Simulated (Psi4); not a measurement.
# MP3/def2-SVP run of C3H6O (propylene oxide)

What is the energy change on altering one bond length of C3H6O (propylene oxide) at MP3/def2-SVP? 

Program for the calculation: Psi4 1.11.

2 further runs of the same task are left out: 1 that didn't finish, 1 set aside as unsound or not needed.

### Step 1. The molecule

C3H6O has 10 atoms, charge 0, and is taken as a singlet. As SMILES, `CC1CO1`. The coordinates come from a PBE0-D4/def2-TZVP relaxation.

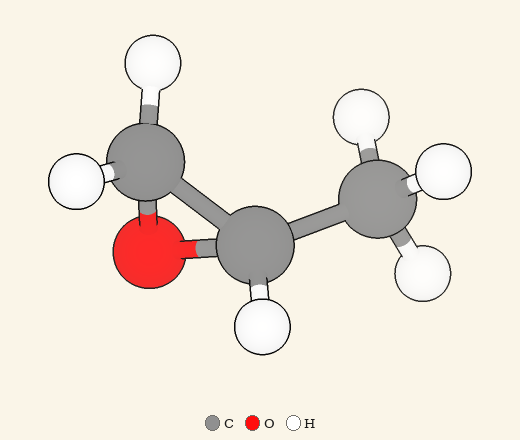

Viewed from a chosen angle; carbon grey, oxygen red, hydrogen white.

### Step 2. The energy at MP3/def2-SVP

calc.py

```python
import psi4

psi4.set_memory(1600000000)
psi4.set_num_threads(1)
psi4.core.set_output_file('c3h6o.out', False)

mol = psi4.geometry("""
0 1
C
C 1 1.495183
C 2 1.458886 1 122.20106
O 3 1.418226 2 59.13745 1 103.93334
H 1 1.091447 2 110.5205 4 43.24521
H 1 1.093153 5 108.69779 2 -121.49635
H 1 1.092782 5 108.30038 6 -117.09148
H 2 1.089949 4 113.33883 3 108.58394
H 3 1.088005 4 115.27681 2 110.06305
H 3 1.087276 9 115.4942 4 -138.57538
symmetry c1
""")

psi4.set_options({
    'basis': 'def2-SVP',
    'puream': True,
    'e_convergence': 1e-09,
    'd_convergence': 1e-08,
    'scf_type': 'pk',
    'num_frozen_docc': 4,
    'mp_type': 'conv',
})

energy_value = psi4.energy('mp3')
print(f'total energy {energy_value:.8f} hartree = {energy_value * 27.211386:.5f} eV')
```

The run is started by

```
python calc.py
```

c3h6o.out:

```text
[...]
  Running in c1 symmetry.
[...]
  Nuclear repulsion =  125.391482930400130
[...]
  Multiplicity = 1
[...]
  Nalpha       = 16
  Nbeta        = 16
[...]
    Number of basis functions: 86
[...]
   @RHF iter   1:  -191.68109514139704   -3.61681e-01   4.28081e-03 DIIS/ADIIS
[...]
   @RHF iter  11:  -191.76564323014247   -5.91172e-12   6.26633e-09 DIIS
[...]
    Orbital Energies [Eh]
    ---------------------
    Doubly Occupied:
       1A    -20.554890     2A    -11.287341     3A    -11.283584
       4A    -11.231507     5A     -1.402772     6A     -1.004632
       7A     -0.896700     8A     -0.809337     9A     -0.701064
      10A     -0.647872    11A     -0.589846    12A     -0.564956
      13A     -0.529738    14A     -0.518878    15A     -0.445508
      16A     -0.434878
[...]
  @RHF Final Energy:  -191.76564323014247
   => Energetics <=
    Nuclear Repulsion Energy =            125.3914829304001302
    One-Electron Energy =                -508.5072474653564427
    Two-Electron Energy =                 191.3501213048138538
    Total Energy =                       -191.7656432301424729
[...]
 Multipole Moments:
 ------------------------------------------------------------------------------------
     Multipole            Electronic (a.u.)      Nuclear  (a.u.)        Total (a.u.)
 ------------------------------------------------------------------------------------
 L = 1.  Multiply by 2.5417464519 to convert [e a0] to [Debye]
 Dipole X            :          1.6568290           -2.5460985           -0.8892695
 Dipole Y            :         -0.0952815            0.0130041           -0.0822774
 Dipole Z            :          2.5051714           -2.7840482           -0.2788768
 Magnitude           :                                                    0.9355972
[...]
	SCS-MP2 Total Energy (a.u.)        :  -192.36276630156840
	SOS-MP2 Total Energy (a.u.)        :  -192.35994247797743
[...]
	SOS-PI-MP2 Total Energy (a.u.)     :  -192.40565780473398
[...]
	MP2 Total Energy (a.u.)            :  -192.36841394875037
[...]
	SCS-MP3 Total Energy (a.u.)        :  -192.37058595782548
[...]
	MP3 Total Energy (a.u.)            :  -192.39969257377868
[...]
```

Standard output:

```text
total energy -192.39969257 hartree = -5235.46230 eV
```

Run time: 9 s. Hardware: 1 thread of Intel Xeon at 2.70GHz, shared host; peak memory 0.54 GiB.

### Step 3. The distorted shape at the same level

calc.py

```python
import psi4

psi4.set_memory(1600000000)
psi4.set_num_threads(1)
psi4.set_output_file('run.log', False)

molecule = psi4.geometry("""
0 1
C     -1.17962941     0.90495016    -2.64931666
C     -0.72987459    -0.29880538    -0.13295735
C     -2.61128592    -0.23946798     1.88130173
O     -2.20272713    -2.46613228     0.44681062
H     -3.20050253     1.01738886    -3.04615914
H     -0.38915697     2.81300662    -2.69221344
H     -0.28352128    -0.19071305    -4.15297174
H      2.82060521    -0.62058606     0.88476977
H     -4.40558088     0.70577302     1.54322972
H     -2.02017959    -0.33811169     3.84661690
units au
symmetry c1
no_reorient
no_com
""")

options = {'basis': 'def2-SVP', 'puream': True, 'e_convergence': 1e-09, 'd_convergence': 1e-08, 'scf_type': 'pk', 'num_frozen_docc': 4, 'mp_type': 'conv'}
psi4.set_options(options)

energy_value, wavefunction = psi4.energy("mp3", molecule=molecule, return_wfn=True)
print(f'mp3 energy: {energy_value:.10f} Eh')
```

The run is started by

```
python calc.py
```

run.log:

```text
[...]
  Running in c1 symmetry.
[...]
  Nuclear repulsion =  122.659900025322600
[...]
  Multiplicity = 1
[...]
  Nalpha       = 16
  Nbeta        = 16
[...]
    Number of basis functions: 86
[...]
   @RHF iter   1:  -191.51944438434538   -5.56060e-01   4.44155e-03 ADIIS/DIIS
[...]
   @RHF iter  12:  -191.62093628701990   -7.61702e-12   7.72643e-09 DIIS
[...]
    Orbital Energies [Eh]
    ---------------------
    Doubly Occupied:
       1A    -20.585196     2A    -11.360275     3A    -11.304675
       4A    -11.251060     5A     -1.427764     6A     -1.015803
       7A     -0.914940     8A     -0.790813     9A     -0.693417
      10A     -0.651360    11A     -0.603311    12A     -0.579031
      13A     -0.547491    14A     -0.487243    15A     -0.461299
      16A     -0.368857
[...]
  @RHF Final Energy:  -191.62093628701990
   => Energetics <=
    Nuclear Repulsion Energy =            122.6599000253225995
    One-Electron Energy =                -502.4766075746920819
    Two-Electron Energy =                 188.1957712623495809
    Total Energy =                       -191.6209362870199016
[...]
 Multipole Moments:
 ------------------------------------------------------------------------------------
     Multipole            Electronic (a.u.)      Nuclear  (a.u.)        Total (a.u.)
 ------------------------------------------------------------------------------------
 L = 1.  Multiply by 2.5417464519 to convert [e a0] to [Debye]
 Dipole X            :         51.8119694          -52.2248926           -0.4129232
 Dipole Y            :         15.0764591          -14.1422397            0.9342193
 Dipole Z            :          5.3757685           -5.4480767           -0.0723082
 Magnitude           :                                                    1.0239628
[...]
	SCS-MP2 Total Energy (a.u.)        :  -192.23799016147822
	SOS-MP2 Total Energy (a.u.)        :  -192.23595041812223
[...]
	SOS-PI-MP2 Total Energy (a.u.)     :  -192.28325919743779
[...]
	MP2 Total Energy (a.u.)            :  -192.24206964819015
[...]
	SCS-MP3 Total Energy (a.u.)        :  -192.24569208087289
[...]
	MP3 Total Energy (a.u.)            :  -192.27287732576880
[...]
```

Standard output:

```text
mp3 energy: -192.2728773258 Eh
```

Wall time 8.4 s (1 thread of Intel Xeon at 2.70GHz, shared host); peak memory 0.54 GiB.

### Step 4. What came out

At MP3/def2-SVP, 4 core orbitals frozen:

| quantity | value |
| --- | --- |
| first shape: total energy | -192.39969 Eh |
| first shape: HOMO energy (Hartree–Fock orbitals) | -11.83 eV |
| first shape: LUMO energy (Hartree–Fock orbitals) | 5.04 eV |
| first shape: HOMO–LUMO gap (Hartree–Fock orbitals) | 16.87 eV |
| first shape: correlation energy (4 core orbitals frozen) | -634.0 mEh |
| distorted shape: total energy | -192.27288 Eh |
| distorted shape: HOMO energy (Hartree–Fock orbitals) | -10.04 eV |
| distorted shape: LUMO energy (Hartree–Fock orbitals) | 2.06 eV |
| distorted shape: HOMO–LUMO gap (Hartree–Fock orbitals) | 12.09 eV |
| distorted shape: correlation energy (4 core orbitals frozen) | -651.9 mEh |
| energy change with the C2–H8 bond stretched from 1.090 to 1.962 Å | 3.451 eV |

What this shows: With the C2–H8 bond stretched from 1.090 to 1.962 Å the energy rises by 3.45 eV (80 kcal/mol). The first shape isn't relaxed at this level, so the change isn't measured from a minimum. A restricted reference can't describe the breaking bond well at this length.
